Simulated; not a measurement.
The electronic bands computed for Mo wire along [100], 5 atoms a period.

Level of theory: DFT PBE, plane waves, PAW; bands of a perfect wire; PAW set soft_1. Settings: cutoff 420 eV, 1×1×23 k-mesh, smearing width 0.05 eV, PAW set soft 1. The program's warnings: xc potential rough in thin density.

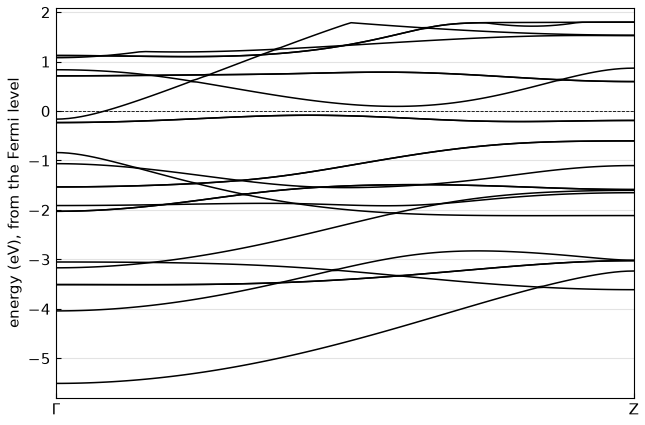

Electronic bands along the path.

Q: Read off the main features.

An even count of 70 valence electrons could fill 35 bands, but bands overlap in energy here, so the system is a metal. Of the bands kept, 1 crosses the Fermi level on this path.

The run (SCF, bands and DOS, PBE, Mo, 5 atoms, k-mesh 1×1×23, cutoff 420 eV) took 11 s on 4 threads of Arm Neoverse V1, shared host.

[Hosts, paths, dates, database ids (printed as entryN), source tags and the programs' standing remarks are cut or masked in the printed files.]
